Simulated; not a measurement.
# AlFH4NOP: harmonic frequencies at the relaxed geometry

The task is harmonic frequencies at the relaxed geometry, for AlFH4NOP. SMILES: [NH2][Al]([F])[PH]O.

All numbers are computed with an electronic-structure code through its Python package. Level of theory: r2SCAN/def2-SVP.

## 1. The system

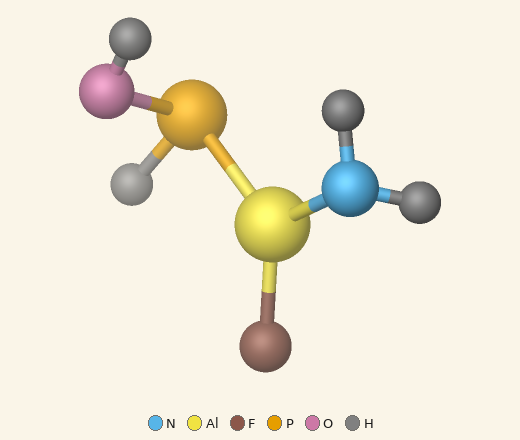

The structure that the script starts from, seen from a chosen angle (nitrogen blue, aluminium yellow, fluorine brown, phosphorus amber, oxygen pink, hydrogen grey).

The script holds or builds the structure itself.

## 2. The code

freq.py

```python
"""Vibrations of AlFH4NOP."""

import itertools

import dft as az
from ase import Atoms
from ase.data import atomic_numbers, covalent_radii
from ase.thermochemistry import IdealGasThermo
import numpy as np

BASIS_SET = "def2-SVP"
FUNCTIONAL = "r2scan"

geometry_ang = [
    ("N", (1.5701, 1.2171, -0.1984)),
    ("Al", (0.7254, -0.3559, 0.4316)),
    ("F", (1.4584, -1.25, 1.7804)),
    ("P", (-1.1632, -1.1384, -0.5399)),
    ("O", (-2.2165, 0.1109, 0.1122)),
    ("H", (0.9413, 1.5976, -1.0189)),
    ("H", (2.4871, 1.0093, -0.5865)),
    ("H", (-1.4666, -2.0613, 0.5409)),
    ("H", (-2.2475, 0.8244, -0.5385)),
]
mol = az.Crystal.molecule()
for symbol, xyz in geometry_ang:
    mol = mol.atom(symbol, xyz)

model = mol.calculation().basis(gaussian=BASIS_SET).functional(FUNCTIONAL)
symbols = [site.symbol for site in mol.cartesian_sites]
start = np.array([site.position_ang for site in mol.cartesian_sites], dtype=float)
report = model.relax(force_tolerance=0.003, max_steps=100).run().report
end = np.array(report["positions_ang"])

# pairs closer than 1.2 times the sum of covalent radii, before or after
radius = [covalent_radii[atomic_numbers[s]] for s in symbols]
span = lambda where, i, j: np.linalg.norm(where[i] - where[j])
bonded = [(i, j) for i, j in itertools.combinations(range(len(symbols)), 2) if min(span(start, i, j), span(end, i, j)) < 1.2 * (radius[i] + radius[j])]
print("pair        before    after (A)")
for i, j in bonded:
    print(f"{symbols[i]}{i}-{symbols[j]}{j}".ljust(10), f"{span(start, i, j):8.4f} {span(end, i, j):8.4f}")

# same settings at the minimum
minimum = az.Crystal.molecule()
for symbol, place in zip(symbols, end):
    minimum = minimum.atom(symbol, place.tolist())
vibrating = (
    minimum.calculation()
    .basis(gaussian=BASIS_SET)  # the orbital basis, by name
    .functional(FUNCTIONAL)
    .phonons(temperatures=(298.15, 498.15, 100))
)
vib = vibrating.run().report["vibrations"]
sums = vib["harmonic_sums"]
modes = [m["omega_inv_cm"] for m in sums["modes_at_gamma"] if m["rigid_motion"] == "no"]
print("frequencies (1/cm):", " ".join(f"{w:.0f}" for w in modes))
print("imaginary modes:", sum(w < 0 for w in modes), " zero-point energy:", round(sums["zero_point_energy_ev"], 4), "eV")
# rigid rotor and ideal gas, symmetry number taken as one
gas = IdealGasThermo(vib_energies=[w / 8065.544 for w in modes if w > 0], geometry="linear" if len(modes) == 3 * len(symbols) - 5 else "nonlinear",
                     atoms=Atoms(symbols, positions=end), symmetrynumber=1, spin=0.0)
print(f"H(298 K) - E = {gas.get_enthalpy(298.15, verbose=False):.4f} eV")
print(f"S(298 K, 1 bar) = {96485.33 * gas.get_entropy(298.15, 1e5, verbose=False):.1f} J/(mol K) with symmetry number 1")
```

## 3. The input behind the calls

The package turns the script's settings into the engine's input (first run):

```yaml
crystal:
  periodic: [false, false, false]
  atoms:
    - { symbol: "N", position_ang: [1.5701, 1.2171, -0.1984] }
    - { symbol: Al, position_ang: [0.7254, -0.3559, 0.4316] }
    - { symbol: F, position_ang: [1.4584, -1.25, 1.7804] }
    - { symbol: P, position_ang: [-1.1632, -1.1384, -0.5399] }
    - { symbol: O, position_ang: [-2.2165, 0.1109, 0.1122] }
    - { symbol: H, position_ang: [0.9413, 1.5976, -1.0189] }
    - { symbol: H, position_ang: [2.4871, 1.0093, -0.5865] }
    - { symbol: H, position_ang: [-1.4666, -2.0613, 0.5409] }
    - { symbol: H, position_ang: [-2.2475, 0.8244, -0.5385] }
basis:
  gaussian:
    orbitals: def2-SVP
hamiltonian:
  xc: r2scan
relax:
  f_tol: 0.003
  max_steps: 100
```

## 4. Launch

Command:

```sh
> python freq.py
```

The program printed:

```text
pair        before    after (A)
N0-Al1       1.8933   1.7604
N0-H5        1.1015   1.0164
N0-H6        1.0172   1.0146
Al1-F2       1.7765   1.6690
Al1-P3       2.2634   2.3350
P3-O4        1.7594   1.7093
P3-H7        1.4532   1.4405
O4-H8        0.9662   0.9667
frequencies (1/cm): 56 84 173 188 213 271 383 410 437 595 627 748 796 912 923 1091 1507 2299 3584 3684 3829
imaginary modes: 0  zero-point energy: 1.414 eV
H(298 K) - E = 1.6606 eV
S(298 K, 1 bar) = 371.5 J/(mol K) with symmetry number 1
```

Wall time 4.9 min (1 thread of Arm Neoverse V2, shared host); peak memory 0.32 GiB.

## 5. What changed from run to run

The engine's inputs for the other runs:

Run 2, against run 1:

```diff
@@ -4,9 +4,9 @@
-    - { symbol: "N", position_ang: [1.5701, 1.2171, -0.1984] }
-    - { symbol: Al, position_ang: [0.7254, -0.3559, 0.4316] }
-    - { symbol: F, position_ang: [1.4584, -1.25, 1.7804] }
-    - { symbol: P, position_ang: [-1.1632, -1.1384, -0.5399] }
-    - { symbol: O, position_ang: [-2.2165, 0.1109, 0.1122] }
-    - { symbol: H, position_ang: [0.9413, 1.5976, -1.0189] }
-    - { symbol: H, position_ang: [2.4871, 1.0093, -0.5865] }
-    - { symbol: H, position_ang: [-1.4666, -2.0613, 0.5409] }
-    - { symbol: H, position_ang: [-2.2475, 0.8244, -0.5385] }
+    - { symbol: "N", position_ang: [1.4331016852048535, 0.9853722414408563, -0.19747197815509485] }
+    - { symbol: Al, position_ang: [0.8880789054329393, -0.6109818183162811, 0.30602895298688576] }
+    - { symbol: F, position_ang: [1.9530581484002727, -1.697420642115809, 0.9923208204730726] }
+    - { symbol: P, position_ang: [-1.3218092381702178, -1.2148549744144042, -0.1456219897836182] }
+    - { symbol: O, position_ang: [-1.798769819839565, 0.3975745745732204, -0.4524053941554459] }
+    - { symbol: H, position_ang: [0.7791537910072812, 1.6687367527320192, -0.5696357107557953] }
+    - { symbol: H, position_ang: [2.3603414032501955, 1.3880373517706464, -0.11097270651170027] }
+    - { symbol: H, position_ang: [-1.6757333150266354, -1.3309806370377988, 1.2458692627875807] }
+    - { symbol: H, position_ang: [-2.5289215602591253, 0.3682171513675504, -1.0852112568858847] }
@@ -18,3 +18,5 @@
-relax:
-  f_tol: 0.003
-  max_steps: 100
+phonons:
+  temperatures:
+    t_min: 298.15
+    t_max: 498.15
+    t_step: 100.0
```

Lines on the test bed's own set-up are left out of the output.

A comment line of the script is reworded here; the code is as run.

## 6. The engine's runs

One row for each of the 2 runs:

```csv
run,kind of run,energy from run 2 (eV),SCF cycles in all,CPU time (s)
1,relaxation,0.0000,204,140
2,phonons,0.0000,341,150
```

## 7. The relaxation of run 1, step by step

The steps of the relaxation:

```
step  energy from step 1 (eV)  largest force component (eV/Å)
   1                   0.0000                          2.7603
   2                  -0.3544                          2.3799
   3                  -0.5479                          1.8562
   4                  -0.6798                          0.5099
   5                  -0.7401                          0.4670
   6                  -0.7921                          0.5666
   7                  -0.8085                          0.6169
   8                  -0.8255                          0.3718
   9                  -0.8590                          0.2675
  10                  -0.8611                          0.5954
  11                  -0.8774                          0.2430
  12                  -0.8783                          0.1765
  13                  -0.8818                          0.2015
  14                  -0.8846                          0.2045
  15                  -0.8859                          0.0307
  16                  -0.8861                          0.0212
  17                  -0.8862                          0.0138
  18                  -0.8863                          0.0089
  19                  -0.8863                          0.0162
  20                  -0.8863                          0.0175
  21                  -0.8863                          0.0124
  22                  -0.8863                          0.0051
  23                  -0.8863                          0.0033
  24                  -0.8863                          0.0028
  25                  -0.8863                          0.0020
```

Step 1 is the start.

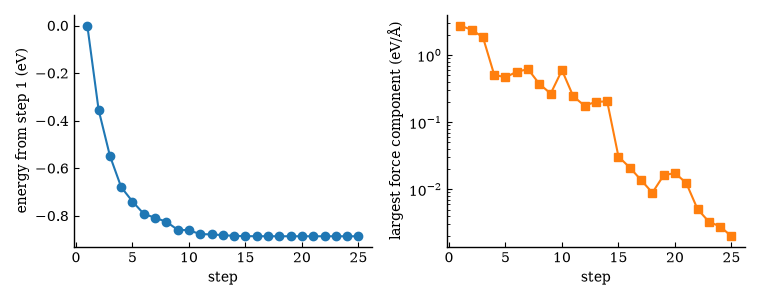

Energy and largest force along the relaxation.

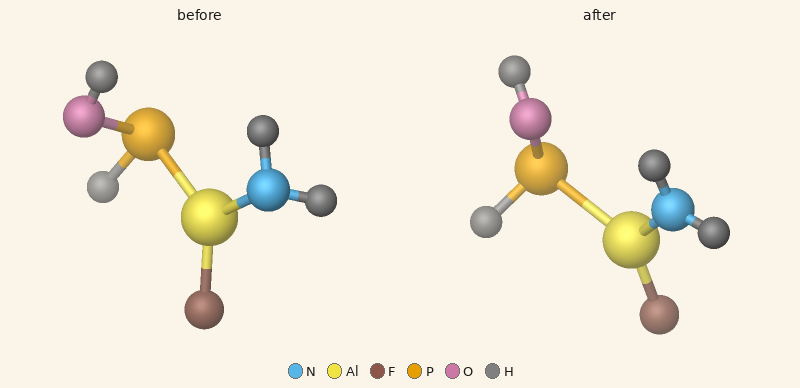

The structure before (left) and after (right) the relaxation, drawn at the same scale.

Before: Bond lengths: N1–Al2 1.893 Å, Al2–F3 1.777 Å, Al2–P4 2.263 Å, P4–O5 1.759 Å, N1–H6 1.102 Å, N1–H7 1.017 Å, P4–H8 1.453 Å, O5–H9 0.966 Å. Angles: N1–Al2–F3 119.1°, N1–Al2–P4 121.1°, F3–Al2–P4 119.7°, Al2–N1–H6 106.3°, Al2–N1–H7 111.1°, H6–N1–H7 107.5°, Al2–P4–O5 95.4°, Al2–P4–H8 94.3°, O5–P4–H8 92.9°, P4–O5–H9 107.1°.

After: Bond lengths: N1–Al2 1.760 Å, Al2–F3 1.669 Å, Al2–P4 2.335 Å, P4–O5 1.709 Å, N1–H6 1.016 Å, N1–H7 1.015 Å, P4–H8 1.440 Å, O5–H9 0.967 Å. Angles: N1–Al2–F3 120.7°, N1–Al2–P4 118.2°, F3–Al2–P4 121.0°, Al2–N1–H6 121.0°, Al2–N1–H7 128.2°, H6–N1–H7 110.6°, Al2–P4–O5 93.1°, Al2–P4–H8 93.8°, O5–P4–H8 100.4°, P4–O5–H9 107.4°.

## 8. Harmonic frequencies

Frequencies (cm⁻¹; negative: imaginary): 56, 84, 173, 188, 213, 271, 383, 410, 437, 595, 627, 748, 796, 912, 923, 1091, 1507, 2299, 3584, 3684, 3829.

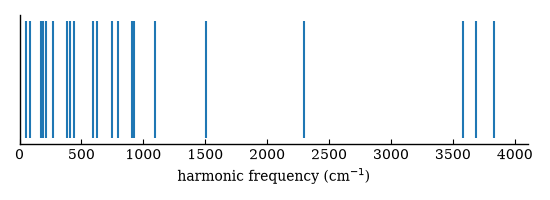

The harmonic frequencies as lines of equal height (no intensities).

## 9. What came out

| quantity | value |
| --- | --- |
| runs compared | 2 |
| moves of the relaxation of run 1 | 24 |
| energy gained in run 1 | 0.886 eV |
| last largest force component of run 1 | 0.0020 eV/Å |
| highest frequency | 3829 cm⁻¹ |
| imaginary modes | 0 |
| zero-point energy | 1.414 eV |

Run 1: After 24 moves the largest shift is 1.036 Å, of atom 8 (H). So large a move can change the bonding: the results belong to the relaxed structure. All frequencies are real, so the geometry is a minimum. The values are harmonic; measured fundamentals also hold anharmonic shifts, mostly downward for stretches. The frequencies are harmonic and unscaled, in a modest basis. The result belongs to the one conformer reached from this start, and soft torsions count as harmonic oscillators. The entropy takes a symmetry number of 1; a symmetric molecule's is lower by R ln(sigma).
